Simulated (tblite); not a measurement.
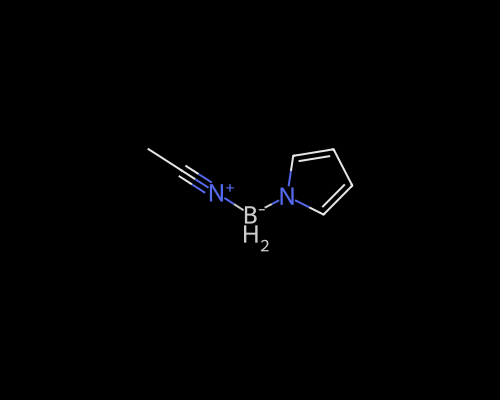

(Drawn from a calculation with tblite.)

Skeletal drawing of a molecule.

Write the SMILES.

CC#[N+][BH2-]n1cccc1

What is the molecular formula?

C6H9BN2.

Timing: the GFN2-xTB harmonic vibrations run behind this (18 atoms in its input) needed 1.7 s (wall time) on one thread of Intel Xeon at 2.5 GHz, with a peak memory of 0.18 GiB. The host was shared, so the time is rough.
